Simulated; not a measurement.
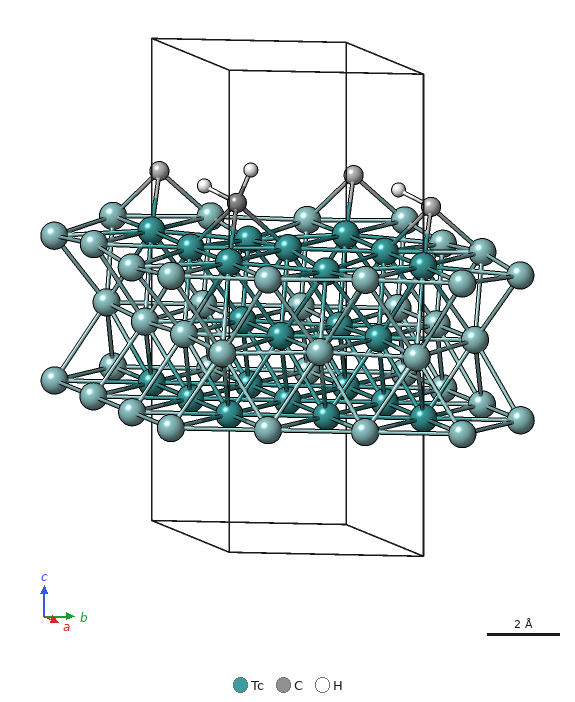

**Figure 1.** The structure as given in the input (ball-and-stick view of the cell of the calculation, with the vacuum cut short, seen slightly off an axis; neighbours outside the cell are drawn fainter). An atom can appear more than once, as a periodic image.

# Nudged elastic band of Tc12H2C (part 1 of 3)

Tc12H2C (slab, 15 atoms in the cell), computed with DFT PBE-D3(BJ), scalar-relativistic, plane waves, PAW, no spin polarisation.

The run did not end well. The input holds or restrains some coordinates. It belongs to a series of runs on one base structure; here: band between the two ends.

**The program's output**
```
Warning: neb: disabling space-group detection — the band's intermediate images generally break the endpoint symmetry, so no spatial operation reduces the k-mesh or symmetrises the density, except that a semilocal band can use its path's symmetry ahead of convergence; time reversal is kept, so that k and −k are solved as one point where they differ and the mesh holds both, and exact exchange and, on two spinor components, a DFT+U term hold to it where the run has them: on two components no moment then forms, and a state that bears one, which a typed moment (crystal.atoms[].spin; refused beside efield: under a hybrid functional) reaches, can lie lower, under hf by electronvolts; crystal.symmetry.detect: false (a key that needs symmetry detection or time reversal refuses this as the deck is read) with time_reversal: false beside it drops time reversal too
band count auto-derived: 123 (N_el = 186.0; filled up to band 93; 112 by the electrons, moments and atoms)
Engine: dft, x86_64-unknown-linux-gnu
Pseudopotentials: kind: paw
Pseudopotential: Tc, paw, valence charge 15, recommended cutoff 500 eV (normal), Tc.paw
Pseudopotential: C, paw, valence charge 4, recommended cutoff 420 eV (normal), C.paw
Pseudopotential: H, paw, valence charge 1, recommended cutoff 420 eV (normal), H.paw
Functional definition: PBE
  parameter kappa = 0.804
  parameter beta = 0.06672455060314922
  exchange = pbe_x(kappa = kappa, mu = beta*pi^2/3)
  correlation = pbe_c(beta = beta)
parallel-image band execution: 2 concurrent image workers
NEB image 0
Crystal: 15 atoms, lattice volume = 452.392 Å³
Basis set: ecut = 600 eV, 15021 PW (Γ), exchange–correlation on 90×90×288 points (8 copies of the dense FFT grid, shifted against one another)
Bands: 123, of which v1, the nominal top of the filled ones, is band 93 counted from 1 (92 counted from 0)
Symmetry: 1 space group operations
k-points: 10 of 16 (time reversal used)
Non-local potential: Tc, projectors of the file, l = 0: 3, l = 1: 3, l = 2: 2, l = 3: 2
Non-local potential: C, projectors of the file, l = 0: 2, l = 1: 2, l = 2: 1
Non-local potential: H, projectors of the file, l = 0: 2, l = 1: 1
PAW form: soft (Blöchl's): semilocal exchange-correlation on the pseudo side does not see the compensation charge
PAW one-centre angular grid: Tc, 590 points (default); XC on 64 Gauss nodes
PAW one-centre angular grid: C, 110 points (default); XC on 64 Gauss nodes
PAW one-centre angular grid: H, 110 points (default); XC on 64 Gauss nodes
Initial density: superposition of atomic densities (neutral atoms: chi_scale 0, normalization atom)
Initial wavefunctions: pseudopotential atomic-orbital guess
Functional: x = pbe(κ = 0.804, μ = 0.2195149727645171), c = pbe(β = 0.06672455060314922)
SCF iter   1: F=—  HF=-65067.226021 eV  |F-HF|=—  |Δ(HF+E_count)|=         —  Δρ=5.16e-2  dr2=6.86e1  ethr=3.10e-3  ⟨swp⟩=8.7  Hψ=6357  notcnv=0  defer=12
preconditioner: auto → LDOS  [metal: Δε(μ)=0.040 eV  Ē_g=5.913 eV  σ=0.150 eV  W_gap=0.07  n_scr=96 (ndim 8)  ℏωp=16.6 eV  f_vac=0.488  D(μ)=12.58/eV (n_scr^D=78)  β→1.0]
SCF iter   2: F=—  HF=-65059.785074 eV  |F-HF|=—  |Δ(HF+E_count)|=    7.44e0  Δρ=3.77e-2  dr2=3.17e1  ethr=3.10e-3  ⟨swp⟩=4.4  Hψ=3448  notcnv=0  defer=15
SCF iter   3: F=—  HF=-65057.811532 eV  |F-HF|=—  |Δ(HF+E_count)|=    1.97e0  Δρ=7.23e-3  dr2=1.18e0  ethr=3.10e-3  ⟨swp⟩=3.6  Hψ=2383  notcnv=0  defer=5
SCF iter   4: F=—  HF=-65057.703015 eV  |F-HF|=—  |Δ(HF+E_count)|=   1.09e-1  Δρ=2.60e-3  dr2=5.48e-2  ethr=6.36e-4  ⟨swp⟩=3.3  Hψ=1853  notcnv=0  defer=5
SCF iter   5: F=—  HF=-65057.695933 eV  |F-HF|=—  |Δ(HF+E_count)|=   7.08e-3  Δρ=7.01e-4  dr2=7.20e-3  ethr=2.95e-5  ⟨swp⟩=2.2  Hψ=1997  notcnv=0  defer=7
SCF iter   6: F=—  HF=-65057.695655 eV  |F-HF|=—  |Δ(HF+E_count)|=   2.77e-4  Δρ=1.73e-4  dr2=1.94e-4  ethr=3.87e-6  ⟨swp⟩=2.1  Hψ=1743  notcnv=0  defer=7
SCF iter   7: F=—  HF=-65057.695688 eV  |F-HF|=—  |Δ(HF+E_count)|=   3.27e-5  Δρ=4.88e-5  dr2=3.70e-5  ethr=1.04e-7  ⟨swp⟩=2.9  Hψ=1795  notcnv=0  defer=7
SCF iter   8: F=—  HF=-65057.695501 eV  |F-HF|=—  |Δ(HF+E_count)|=   1.88e-4  Δρ=1.82e-5  dr2=3.47e-6  ethr=1.99e-8  ⟨swp⟩=2.0  Hψ=1686  notcnv=0  defer=7
SCF iter   9: F=—  HF=-65057.695501 eV  |F-HF|=—  |Δ(HF+E_count)|=   1.41e-7  Δρ=3.96e-6  dr2=1.05e-7  ethr=1.87e-9  ⟨swp⟩=2.0  Hψ=1755  notcnv=0  defer=7
SCF iter  10: F=-65057.695501 eV  HF=-65057.695501 eV  |F-HF|=7.42e-10  |Δ(HF+E_count)|=   5.02e-9  Δρ=1.05e-6  dr2=6.21e-9  ethr=5.38e-11  ⟨swp⟩=5.0  Hψ=4444  notcnv=0
SCF 1 converged in 10 iterations: F = -65057.695501 eV  dr2 = 6.21e-9
  greatest PAW one-centre occupation: 0.990 electrons in one spin orbital (limit 2), on the Tc atom at site 7 (counted from 0), in its partial waves of l = 0
NSCF: frozen V_eff on 10 k-points
NEB image 6
SCF iter   1: F=—  HF=-65067.226095 eV  |F-HF|=—  |Δ(HF+E_count)|=         —  Δρ=5.16e-2  dr2=6.87e1  ethr=3.10e-3  ⟨swp⟩=8.7  Hψ=6365  notcnv=0  defer=12
SCF iter   2: F=—  HF=-65059.794990 eV  |F-HF|=—  |Δ(HF+E_count)|=    7.43e0  Δρ=3.78e-2  dr2=3.18e1  ethr=3.10e-3  ⟨swp⟩=4.5  Hψ=3449  notcnv=0  defer=15
SCF iter   3: F=—  HF=-65057.810280 eV  |F-HF|=—  |Δ(HF+E_count)|=    1.98e0  Δρ=7.22e-3  dr2=1.18e0  ethr=3.10e-3  ⟨swp⟩=3.6  Hψ=2383  notcnv=0  defer=5
SCF iter   4: F=—  HF=-65057.702591 eV  |F-HF|=—  |Δ(HF+E_count)|=   1.08e-1  Δρ=2.58e-3  dr2=5.38e-2  ethr=6.34e-4  ⟨swp⟩=3.3  Hψ=1825  notcnv=0  defer=5
SCF iter   5: F=—  HF=-65057.695948 eV  |F-HF|=—  |Δ(HF+E_count)|=   6.64e-3  Δρ=7.09e-4  dr2=7.31e-3  ethr=2.89e-5  ⟨swp⟩=2.2  Hψ=1997  notcnv=0  defer=7
SCF iter   6: F=—  HF=-65057.695646 eV  |F-HF|=—  |Δ(HF+E_count)|=   3.02e-4  Δρ=1.75e-4  dr2=2.00e-4  ethr=3.93e-6  ⟨swp⟩=2.1  Hψ=1743  notcnv=0  defer=7
SCF iter   7: F=—  HF=-65057.695687 eV  |F-HF|=—  |Δ(HF+E_count)|=   4.14e-5  Δρ=4.99e-5  dr2=3.91e-5  ethr=1.08e-7  ⟨swp⟩=2.8  Hψ=1748  notcnv=0  defer=7
SCF iter   8: F=—  HF=-65057.695501 eV  |F-HF|=—  |Δ(HF+E_count)|=   1.86e-4  Δρ=1.87e-5  dr2=3.53e-6  ethr=2.10e-8  ⟨swp⟩=2.0  Hψ=1684  notcnv=0  defer=7
SCF iter   9: F=—  HF=-65057.695501 eV  |F-HF|=—  |Δ(HF+E_count)|=   1.16e-7  Δρ=4.01e-6  dr2=1.02e-7  ethr=1.90e-9  ⟨swp⟩=2.0  Hψ=1742  notcnv=0  defer=7
SCF iter  10: F=-65057.695501 eV  HF=-65057.695501 eV  |F-HF|=5.24e-10  |Δ(HF+E_count)|=   4.21e-9  Δρ=1.06e-6  dr2=6.40e-9  ethr=5.38e-11  ⟨swp⟩=5.0  Hψ=4444  notcnv=0
SCF 2 converged in 10 iterations: F = -65057.695501 eV  dr2 = 6.40e-9
  greatest PAW one-centre occupation: 0.990 electrons in one spin orbital (limit 2), on the Tc atom at site 6 (counted from 0), in its partial waves of l = 0
NSCF: frozen V_eff on 10 k-points
NEB end point (image 0): max|allowed force component| = 2.322e-2 eV/Å (the criterion of neb.relax_end_points is 1.000e-2)
NEB end point (image 6): max|allowed force component| = 2.322e-2 eV/Å (the criterion of neb.relax_end_points is 1.000e-2)
[...]
NEB image 1
preconditioner: auto → LDOS  [metal: Δε(μ)=0.054 eV  Ē_g=5.875 eV  σ=0.150 eV  W_gap=0.09  n_scr=96 (ndim 8)  ℏωp=16.6 eV  f_vac=0.486  D(μ)=12.11/eV (n_scr^D=66)  β→1.0]
  greatest PAW one-centre occupation: 0.990 electrons in one spin orbital (limit 2), on the Tc atom at site 8 (counted from 0), in its partial waves of l = 0
NEB image 2
preconditioner: auto → LDOS  [metal: Δε(μ)=0.052 eV  Ē_g=5.866 eV  σ=0.150 eV  W_gap=0.09  n_scr=96 (ndim 8)  ℏωp=16.6 eV  f_vac=0.485  D(μ)=11.66/eV (n_scr^D=64)  β→1.0]
NEB image 3
preconditioner: auto → LDOS  [metal: Δε(μ)=0.010 eV  Ē_g=5.868 eV  σ=0.150 eV  W_gap=0.02  n_scr=96 (ndim 8)  ℏωp=16.6 eV  f_vac=0.484  D(μ)=11.52/eV (n_scr^D=64)  β→1.0]
NEB image 4
preconditioner: auto → LDOS  [metal: Δε(μ)=0.041 eV  Ē_g=5.868 eV  σ=0.150 eV  W_gap=0.07  n_scr=96 (ndim 8)  ℏωp=16.6 eV  f_vac=0.484  D(μ)=12.21/eV (n_scr^D=66)  β→1.0]
  greatest PAW one-centre occupation: 0.990 electrons in one spin orbital (limit 2), on the Tc atom at site 4 (counted from 0), in its partial waves of l = 0
NEB image 5
preconditioner: auto → LDOS  [metal: Δε(μ)=0.025 eV  Ē_g=5.876 eV  σ=0.150 eV  W_gap=0.04  n_scr=96 (ndim 8)  ℏωp=16.6 eV  f_vac=0.486  D(μ)=12.97/eV (n_scr^D=78)  β→1.0]
NEB iter   1: max|band force component| = 1.563e0 eV/Å  barrier→ = 1.4524 eV  barrier← = 1.4524 eV  Δτ_max = 0.0227 Å  (68 SCF iters)
NEB image 1
Initial density: handed on by an earlier stage of this run
Initial wavefunctions: those handed on with the density
preconditioner: auto → LDOS  [metal: Δε(μ)=0.007 eV  Ē_g=5.322 eV  σ=0.150 eV  W_gap=0.01  n_scr=96 (ndim 8)  ℏωp=16.6 eV  f_vac=0.510  D(μ)=14.16/eV (n_scr^D=96)  β→1.0]
NEB image 2
preconditioner: auto → LDOS  [metal: Δε(μ)=0.054 eV  Ē_g=5.299 eV  σ=0.150 eV  W_gap=0.09  n_scr=96 (ndim 8)  ℏωp=16.6 eV  f_vac=0.508  D(μ)=14.78/eV (n_scr^D=108)  β→1.0]
NEB image 3
preconditioner: auto → LDOS  [metal: Δε(μ)=0.042 eV  Ē_g=5.291 eV  σ=0.150 eV  W_gap=0.07  n_scr=96 (ndim 8)  ℏωp=16.6 eV  f_vac=0.508  D(μ)=15.08/eV (n_scr^D=108)  β→1.0]
NEB image 4
preconditioner: auto → LDOS  [metal: Δε(μ)=0.032 eV  Ē_g=5.302 eV  σ=0.150 eV  W_gap=0.05  n_scr=96 (ndim 8)  ℏωp=16.6 eV  f_vac=0.508  D(μ)=15.05/eV (n_scr^D=108)  β→1.0]
NEB image 5
preconditioner: auto → LDOS  [metal: Δε(μ)=0.075 eV  Ē_g=5.326 eV  σ=0.150 eV  W_gap=0.12  n_scr=96 (ndim 8)  ℏωp=16.6 eV  f_vac=0.509  D(μ)=14.67/eV (n_scr^D=108)  β→1.0]
NEB iter   2: max|band force component| = 1.301e0 eV/Å  barrier→ = 1.3621 eV  barrier← = 1.3621 eV  Δτ_max = 0.0934 Å  (29 SCF iters)
[... from here on the SCF iterations and repeated set-up lines of each step are left out, up to the last step ...]
NEB image 1
NEB image 2
NEB image 3
NEB image 4
NEB image 5
NEB iter   3: max|band force component| = 8.194e-1 eV/Å  barrier→ = 1.2072 eV  barrier← = 1.2072 eV  Δτ_max = 0.0701 Å  (35 SCF iters)
NEB image 1
NEB image 2
NEB image 3
NEB image 4
NEB image 5
NEB iter   4: max|band force component| = 1.756e0 eV/Å  barrier→ = 1.1468 eV  barrier← = 1.1468 eV  Δτ_max = 0.0322 Å  (35 SCF iters)
NEB image 1
NEB image 2
NEB image 3
NEB image 4
NEB image 5
NEB iter   5: max|band force component| = 7.005e-1 eV/Å  barrier→ = 1.1096 eV  barrier← = 1.1096 eV  Δτ_max = 0.0112 Å  (26 SCF iters)
NEB image 1
NEB image 2
NEB image 3
NEB image 4
NEB image 5
NEB iter   6: max|band force component| = 6.104e-1 eV/Å  barrier→ = 1.0937 eV  barrier← = 1.0937 eV  Δτ_max = 0.0755 Å  (25 SCF iters)
NEB image 1
NEB image 2
NEB image 3
NEB image 4
NEB image 5
NEB iter   7: max|band force component| = 1.010e0 eV/Å  barrier→ = 1.0289 eV  barrier← = 1.0289 eV  Δτ_max = 0.0198 Å  (31 SCF iters)
NEB image 1
NEB image 2
NEB image 3
NEB image 4
NEB image 5
NEB iter   8: max|band force component| = 5.340e-1 eV/Å  barrier→ = 1.0126 eV  barrier← = 1.0126 eV  Δτ_max = 0.0334 Å  (26 SCF iters)
NEB image 1
NEB image 2
NEB image 3
NEB image 4
NEB image 5
NEB iter   9: max|band force component| = 8.584e-1 eV/Å  barrier→ = 0.9822 eV  barrier← = 0.9822 eV  Δτ_max = 0.0141 Å  (29 SCF iters)
NEB image 1
NEB image 2
NEB image 3
NEB image 4
NEB image 5
NEB iter  10: max|band force component| = 4.864e-1 eV/Å  barrier→ = 0.9702 eV  barrier← = 0.9702 eV  CI = image 3  Δτ_max = 0.0077 Å  (23 SCF iters)
NEB image 1
NEB image 2
NEB image 3
NEB image 4
NEB image 5
NEB iter  11: max|band force component| = 5.149e-1 eV/Å  barrier→ = 0.9596 eV  barrier← = 0.9596 eV  CI = image 3  Δτ_max = 0.0083 Å  (23 SCF iters)
NEB image 1
NEB image 2
NEB image 3
NEB image 4
NEB image 5
NEB iter  12: max|band force component| = 5.358e-1 eV/Å  barrier→ = 0.9486 eV  barrier← = 0.9486 eV  CI = image 3  Δτ_max = 0.0087 Å  (23 SCF iters)
NEB image 1
NEB image 2
NEB image 3
NEB image 4
NEB image 5
NEB iter  13: max|band force component| = 5.528e-1 eV/Å  barrier→ = 0.9372 eV  barrier← = 0.9372 eV  CI = image 3  Δτ_max = 0.0090 Å  (23 SCF iters)
NEB image 1
NEB image 2
NEB image 3
NEB image 4
NEB image 5
NEB iter  14: max|band force component| = 5.680e-1 eV/Å  barrier→ = 0.9253 eV  barrier← = 0.9253 eV  CI = image 3  Δτ_max = 0.0093 Å  (23 SCF iters)
NEB image 1
NEB image 2
NEB image 3
NEB image 4
NEB image 5
NEB iter  15: max|band force component| = 5.822e-1 eV/Å  barrier→ = 0.9128 eV  barrier← = 0.9128 eV  CI = image 3  Δτ_max = 0.0095 Å  (23 SCF iters)
NEB image 1
NEB image 2
NEB image 3
NEB image 4
NEB image 5
NEB iter  16: max|band force component| = 5.952e-1 eV/Å  barrier→ = 0.8998 eV  barrier← = 0.8998 eV  CI = image 3  Δτ_max = 0.0097 Å  (23 SCF iters)
NEB image 1
NEB image 2
NEB image 3
NEB image 4
NEB image 5
NEB iter  17: max|band force component| = 6.068e-1 eV/Å  barrier→ = 0.8862 eV  barrier← = 0.8862 eV  CI = image 3  Δτ_max = 0.0099 Å  (23 SCF iters)
NEB image 1
NEB image 2
NEB image 3
NEB image 4
NEB image 5
NEB iter  18: max|band force component| = 6.169e-1 eV/Å  barrier→ = 0.8722 eV  barrier← = 0.8722 eV  CI = image 3  Δτ_max = 0.0101 Å  (23 SCF iters)
NEB image 1
NEB image 2
NEB image 3
NEB image 4
NEB image 5
NEB iter  19: max|band force component| = 6.253e-1 eV/Å  barrier→ = 0.8577 eV  barrier← = 0.8577 eV  CI = image 3  Δτ_max = 0.0103 Å  (23 SCF iters)
NEB image 1
NEB image 2
NEB image 3
NEB image 4
NEB image 5
NEB iter  20: max|band force component| = 6.319e-1 eV/Å  barrier→ = 0.8428 eV  barrier← = 0.8428 eV  CI = image 3  Δτ_max = 0.0104 Å  (22 SCF iters)
NEB image 1
NEB image 2
NEB image 3
NEB image 4
NEB image 5
NEB iter  21: max|band force component| = 6.366e-1 eV/Å  barrier→ = 0.8275 eV  barrier← = 0.8275 eV  CI = image 3  Δτ_max = 0.0105 Å  (22 SCF iters)
NEB image 1
NEB image 2
NEB image 3
NEB image 4
NEB image 5
NEB iter  22: max|band force component| = 6.394e-1 eV/Å  barrier→ = 0.8120 eV  barrier← = 0.8120 eV  CI = image 3  Δτ_max = 0.0105 Å  (22 SCF iters)
NEB image 1
NEB image 2
NEB image 3
NEB image 4
NEB image 5
```

Timing: the PBE-D3(BJ) path search behind this (15 atoms in its input) lasted 42 min of wall time on 4 threads of Intel Xeon Platinum 8488C (Sapphire Rapids), with a peak memory of 4.6 GiB. Command: `dft run input.yaml --threads 4 --pin off --max-ram 10240MiB --backend cpu --events-out ev --progress --plain --runs-dir out`. The host was shared, so the time is rough. The program was a development build.
